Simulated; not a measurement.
**C2H4F3N (SMILES CNC(F)(F)F): density, localisation and related maps**

Input file:

```
crystal:
  periodic: [false, false, false]
  atoms:
    - {symbol: C, position_ang: [-0.009812, -1.109118, 0.590017]}
    - {symbol: N, position_ang: [0.462660, -0.207833, -0.446805]}
    - {symbol: C, position_ang: [-0.181885, 1.021376, -0.534647]}
    - {symbol: F, position_ang: [-1.471982, 0.868576, -0.846061]}
    - {symbol: F, position_ang: [0.400920, 1.774189, -1.469727]}
    - {symbol: F, position_ang: [-0.166451, 1.754231, 0.608802]}
    - {symbol: H, position_ang: [0.126902, -0.718827, 1.604541]}
    - {symbol: H, position_ang: [0.528170, -2.051863, 0.497127]}
    - {symbol: H, position_ang: [-1.068664, -1.313638, 0.433168]}
    - {symbol: H, position_ang: [1.463141, -0.068295, -0.433415]}
basis:
  gaussian: {orbitals: def2-TZVPP}
hamiltonian: {xc: pbe0, dispersion: d4}
output: {orbitals: {seedname: orbitals}}
```

Run with:

```sh
dft run in.yaml --threads 4 --pin off --events-out ev --progress --plain --max-ram 10444MiB
```

Geometry: PBE0-D4/def2-TZVP.

Theory: RKS PBE0-D4/def2-TZVPP.

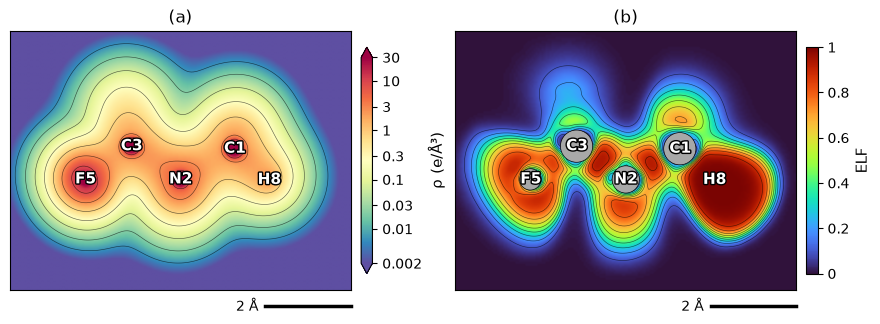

Figure 1. (a) electron density; (b) ELF on the plane of atoms N2, C1 and H8. Grey discs cover the atomic cores in the ELF map.

**What does the map show?**

The section cuts through C, N, F and H sites.
C–F (1.33 Å): ρ at the midpoint is about 2.4 e/Å³; the ELF peaks at about 0.85 between the atoms, as expected for a shared but strongly polarised pair.
C–N (1.39 Å): ρ is about 2.3 e/Å³ halfway; the ELF peaks at about 0.95 between the atoms, as expected for localised, covalent bonding.
C–N (1.45 Å): ρ at the midpoint is about 1.9 e/Å³; the ELF peaks at about 0.90 between the atoms: a covalent bond.
C–H (1.09 Å): the density is about 2 e/Å³ at the midpoint; the ELF climbs to about 1 towards the hydrogen, as it does in any bond to H (a covalent bond by its length).
The ELF also peaks beside F5, away from the bonds: lone-pair regions.

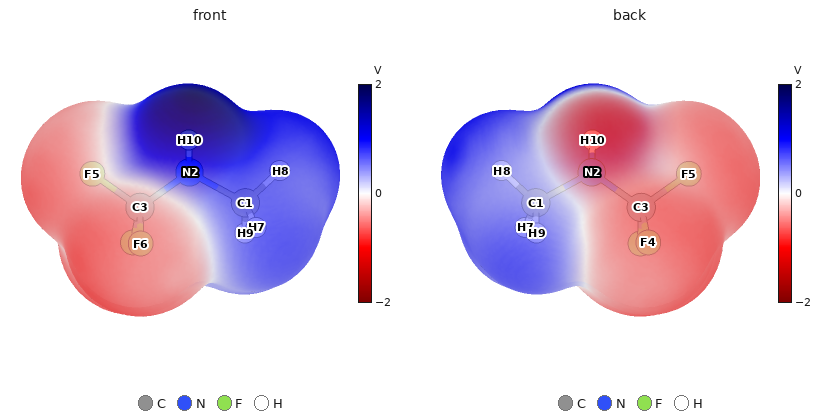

Figure 2. The electrostatic potential painted on the density surface at 0.001 e/bohr³, seen from the front and from behind; the colour scale runs from red (negative) to blue (positive).

**Describe the electrostatic potential map.**

The most negative region (about −0.8 V) lies over N2, the most positive (about +1.8 V) over H10.

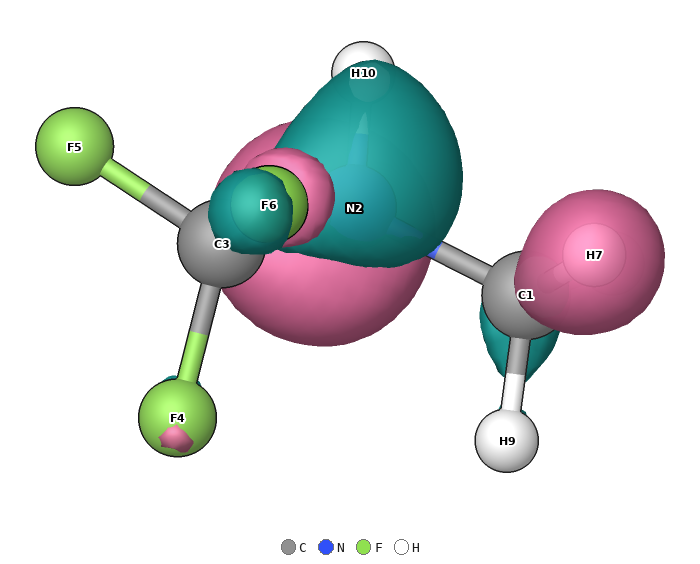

Figure 3. The HOMO at ±0.2 Å⁻³ᐟ² (teal and pink are the two phases), seen at a tilt.

**What is the character of this orbital?**

It lies mainly on N2 (about 60 %), C1 (about 10 %), H7 (about 5 %) and C3 (about 5 %). Its energy is −8.02 eV.

The PBE0-D4/def2-TZVPP single point behind this (10 atoms in its input) needed 4.1 s (wall time) on 4 threads of Intel Xeon Platinum 8259CL. The host was shared with other jobs. The program was a development build.
